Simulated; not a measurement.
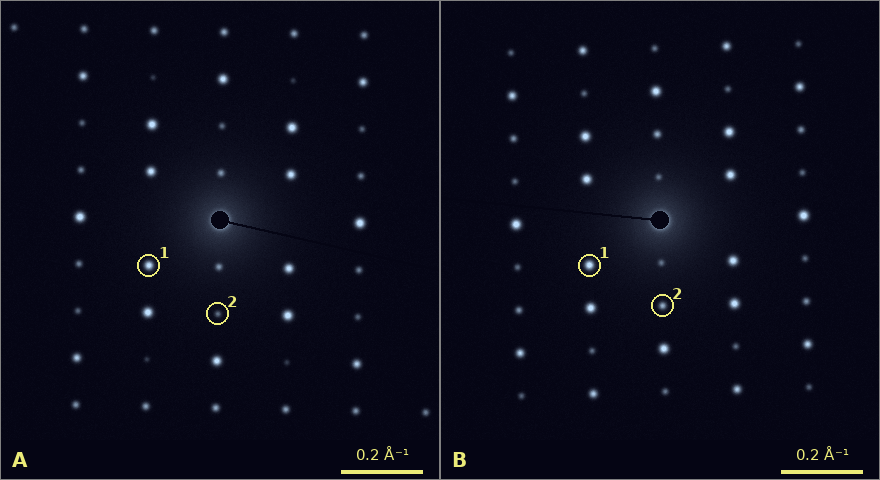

Kinematic electron diffraction patterns (120 kV, B = 0.5 Å², same scale) along [010] of the run's own cell, for the start and the end of one relaxation of CsLi2 with the program, DFT PBE, scalar-relativistic, plane waves, PAW. k mesh 8×8×6. The start is a generated model structure, and the relaxation ends in the nearest stationary point of its symmetry, not necessarily the ground state. Spot 1 is -1 0 1 and spot 2 is 0 0 2 in both.

Start structure:

```yaml
crystal:
  lattice:
    - [5.75226, 0.00000, 0.00000]
    - [0.00000, 5.75226, 0.00000]
    - [0.00000, 0.00000, 8.57152]
  atoms:
    - { symbol: Cs, position: [0.00000, 0.50000, 0.65641] }
    - { symbol: Cs, position: [0.50000, 0.00000, 0.34359] }
    - { symbol: Li, position: [0.00000, 0.00000, 0.00000] }
    - { symbol: Li, position: [0.50000, 0.50000, 0.00000] }
    - { symbol: Li, position: [0.00000, 0.50000, 0.10776] }
    - { symbol: Li, position: [0.50000, 0.00000, 0.89224] }
```

> Which pattern belongs to the start structure, and which to the relaxed one?

A is the start: its cell gives d(1) = 4.776 Å, d(2) = 4.286 Å and an angle of 56.1°. B is the relaxed structure, with d(1) = 4.809 Å (+0.7 %), d(2) = 4.692 Å (+9.5 %) and 59.2°.

> Name reflections whose intensity changes strongly on relaxation.

0 0 2 goes from 3.5 to 18 % of the strongest spot; 0 0 4 goes from 19 to 4.9 % of the strongest spot; 2 0 -2 goes from 3 to 10 % of the strongest spot.

> Summarise the relaxation behind the change.

The volume changed by +3.8 % to 49.05 Å³ an atom; with the mean shift removed, the atoms moved by up to 0.17 Å relative to the cell; the space group stayed P4/nmm (No. 129); the free energy fell by 3.2 meV an atom. Relaxed cell: a = 5.600 Å, b = 5.600 Å, c = 9.384 Å, α = 90.00°, β = 90.00°, γ = 90.00°.

Time and hardware: the PBE cell relaxation behind this (6 atoms in its input) took 5.9 min of wall time on one thread of Arm Neoverse N1, with a peak memory of 0.66 GiB. Launch command: `dft run input.yaml --threads 1 --pin off --max-ram 2560MiB --backend cpu --events-out ev --progress --plain --runs-dir out`. The host was shared, and the program was a development build.
